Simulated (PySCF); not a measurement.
# C6H14: NMR shielding calculation

C6H14, SMILES CCCCCC, computed with GIAO PBE0/pcSseg-1 NMR shielding, non-relativistic, gas phase (PySCF 2.14.0).

The geometry comes from this level: PBE0-D3(BJ)/def2-SVP. Figures and captions count atoms from 1; the log counts them from 0 in places.

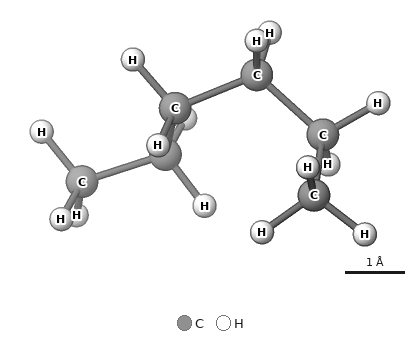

The structure as given in the input (ball-and-stick view, seen at a tilt).

Key numbers

```json
{"quantity": "outcome", "value": "converged"}
{"quantity": "total energy", "value": "−236.746625 hartree"}
{"quantity": "HOMO", "value": "−8.67 eV"}
{"quantity": "LUMO", "value": "1.40 eV"}
{"quantity": "dipole moment", "value": "0.08 D"}
{"quantity": "isotropic shielding, C", "value": "152.8 to 171.8 ppm"}
{"quantity": "isotropic shielding, H", "value": "29.8 to 30.7 ppm"}
{"quantity": "hardware", "value": "1 CPU thread, shared host"}
{"quantity": "wall time", "value": "20 s"}
{"quantity": "peak memory", "value": "0.99 GiB"}
```

Input file
```
{"job": {"xc": "PBE0", "basis": "pcSseg-1", "kind": "nmr", "pop": false}, "charge": 0, "multiplicity": 1}
C     -2.566675    -0.406624     0.970755
C     -1.305681    -0.631377     0.151522
C     -0.643061     0.665445    -0.296788
C      0.567535     0.481042    -1.208467
C      1.722844    -0.327246    -0.620326
C      2.309368     0.255303     0.657099
H     -3.022958    -1.356982     1.287548
H     -3.323499     0.150674     0.394955
H     -2.352193     0.178257     1.880086
H     -1.543661    -1.241873    -0.738379
H     -0.590522    -1.230994     0.740877
H     -0.358398     1.253307     0.594536
H     -1.390179     1.282916    -0.826101
H      0.943775     1.477119    -1.502039
H      0.237486    -0.002888    -2.144791
H      1.395409    -1.365100    -0.435089
H      2.516450    -0.403159    -1.382955
H      1.577050     0.262169     1.479907
H      2.642083     1.295579     0.505485
H      3.179680    -0.324889     1.000504
```

The first line tells a small driver script what to run in PySCF; the rest is the geometry in Å.

Launched with:
```bash
OMP_NUM_THREADS=1 python <driver script> task.json out
```

Log
```
coarse grid: 15200 points
cycle   1  E = -236.6555131400  dE =  2.266e-01  |g| = 4.341e-01  |ddm| = 3.602e+00
cycle   2  E = -236.6406174890  dE =  1.490e-02  |g| = 5.078e-01  |ddm| = 8.374e-01
cycle   3  E = -236.7091841704  dE = -6.857e-02  |g| = 2.729e-02  |ddm| = 4.528e-01
cycle   4  E = -236.7093078748  dE = -1.237e-04  |g| = 1.381e-02  |ddm| = 3.729e-02
cycle   5  E = -236.7093503118  dE = -4.244e-05  |g| = 3.880e-03  |ddm| = 1.388e-02
cycle   6  E = -236.7093538607  dE = -3.549e-06  |g| = 4.920e-04  |ddm| = 3.224e-03
final grid: 142456 points
cycle   7  E = -236.7466027259  dE = -3.936e-05  |g| = 9.096e-03  |ddm| = 2.677e-02
cycle   8  E = -236.7465940585  dE =  8.667e-06  |g| = 1.083e-02  |ddm| = 1.659e-02
cycle   9  E = -236.7466246535  dE = -3.060e-05  |g| = 3.788e-04  |ddm| = 9.067e-03
cycle  10  E = -236.7466246823  dE = -2.876e-08  |g| = 1.504e-04  |ddm| = 5.013e-04
cycle  11  E = -236.7466246874  dE = -5.174e-09  |g| = 3.600e-05  |ddm| = 1.330e-04
cycle  12  E = -236.7466246877  dE = -3.072e-10  |g| = 6.176e-06  |ddm| = 3.640e-05
```

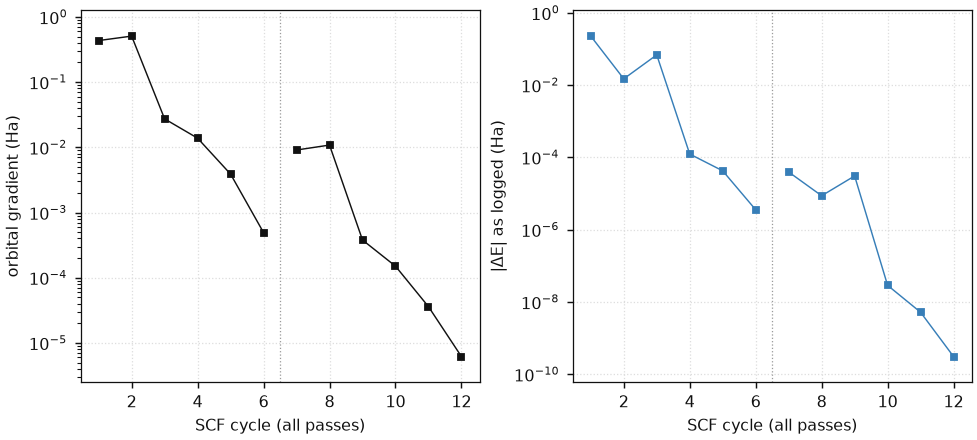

Convergence of the self-consistent field: orbital gradient and size of the energy change against the SCF cycle. The dotted line marks the change from a coarse to the final integration grid. The first 6 cycles use a coarse grid, the final grid takes over at cycle 7, and the field converges after 12 cycles in all.

```
converged SCF energy = -236.7466246877

GIAO shielding tensors (ppm)
atom      isotropic    diamagn.    paramagn.     s11        s22        s33       span
  0 C      167.621     244.516     -76.895    156.233    160.630    186.001     29.768
  1 C      161.584     248.443     -86.860    148.292    166.940    169.519     21.227
  2 C      154.867     249.285     -94.418    136.735    152.344    175.521     38.786
  3 C      152.812     246.785     -93.973    145.724    152.013    160.698     14.974
  4 C      163.657     247.062     -83.406    154.408    164.453    172.109     17.701
  5 C      171.782     247.233     -75.450    158.139    172.449    184.759     26.620
  6 H       30.045      27.340       2.705     25.421     27.292     37.421     12.000
  7 H       30.392      28.276       2.116     26.269     28.355     36.552     10.283
  8 H       30.427      28.966       1.461     26.162     28.825     36.294     10.132
  9 H       30.464      31.890      -1.426     25.315     30.402     35.676     10.361
 10 H       29.911      32.927      -3.015     24.111     31.512     34.111     10.001
 11 H       29.939      33.349      -3.410     25.892     30.534     33.392      7.500
 12 H       30.196      32.321      -2.125     24.990     29.975     35.622     10.632
 13 H       29.935      31.187      -1.252     25.067     28.627     36.112     11.044
 14 H       29.849      31.459      -1.609     25.088     28.752     35.709     10.621
 15 H       29.887      31.881      -1.995     25.809     29.348     34.503      8.693
 16 H       29.998      29.593       0.405     24.493     28.605     36.897     12.404
 17 H       30.215      31.388      -1.173     25.132     30.681     34.831      9.699
 18 H       30.726      29.399       1.327     26.814     28.171     37.192     10.378
 19 H       30.259      28.107       2.152     25.869     27.288     37.619     11.750
```

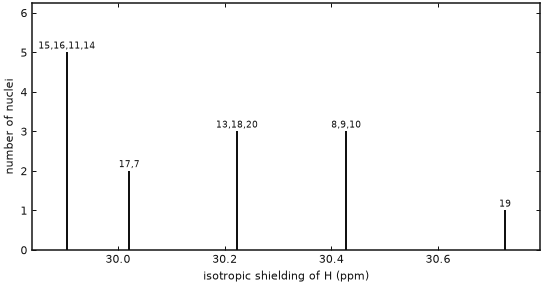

Isotropic shieldings of the hydrogen nuclei in this fixed geometry, labelled by atom number; shielding grows to the right, so chemical shift grows to the left. The least shielded is H15 (29.8 ppm), the most shielded H19 (30.7 ppm).
